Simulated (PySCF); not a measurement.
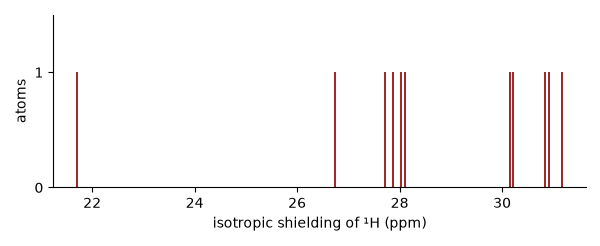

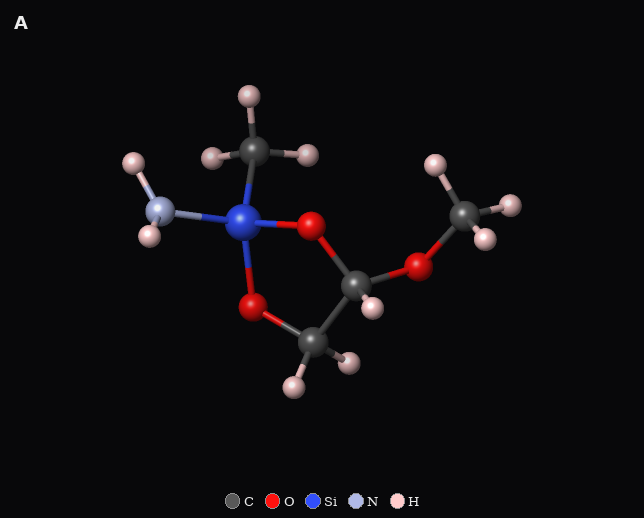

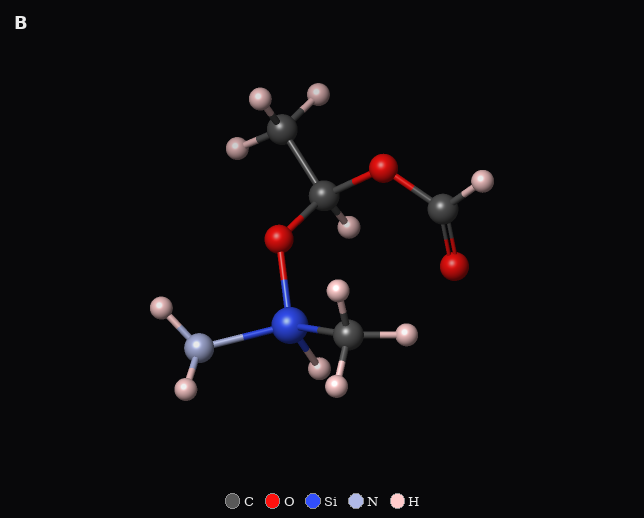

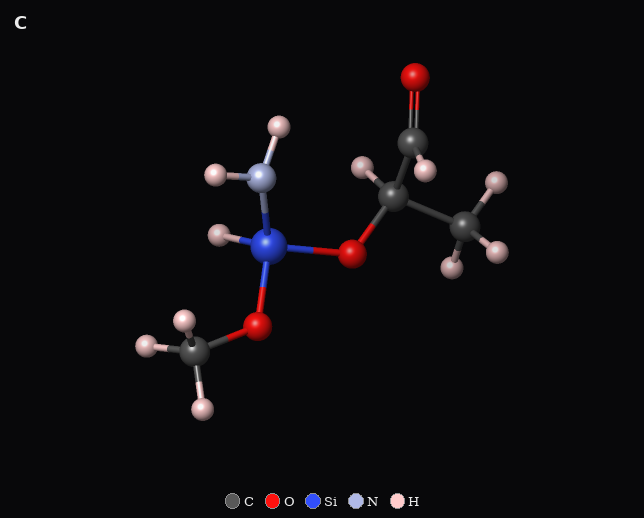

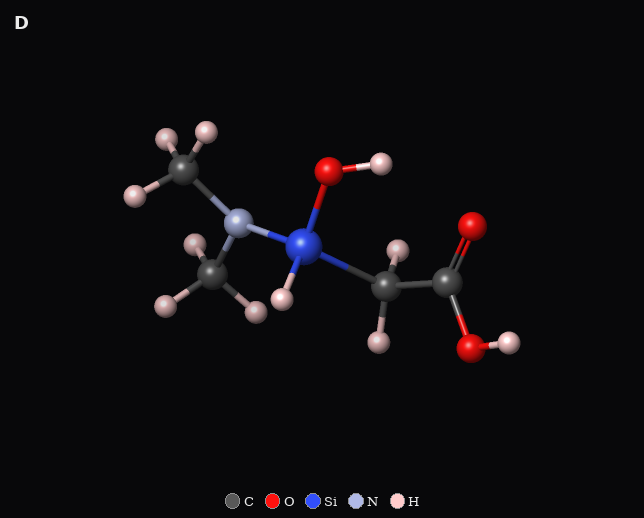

The sticks are computed shieldings of one of the molecules, for one fixed geometry (GFN2-xTB) with near-equal lines merged to their mean. Low shielding means a high chemical shift. Method: GIAO PBE0/pcSseg-1 NMR shielding, non-relativistic, gas phase (PySCF 2.14.0).

**Match the spectrum to a structure.**

C, `CO[Si@@H](N)O[C@H](C)C=O`. Its 11 H atoms give lines at 21.71, 26.73, 27.72, 27.87, 28.02, 28.10, 30.15, 30.22, 30.84, 30.92, 31.16 ppm.

The geometry is semi-empirical. Around Si such bond lengths and angles can be off by a tenth of an ångström or more and by several degrees, and values that hang on the shape move with them.

Cost: 4 timed runs behind this (PBE0/pcSseg-1 NMR shielding; inputs of 20 atoms) needed 46 to 48 s of wall time each, on one thread of Arm Neoverse V1. The hosts were shared with other jobs.
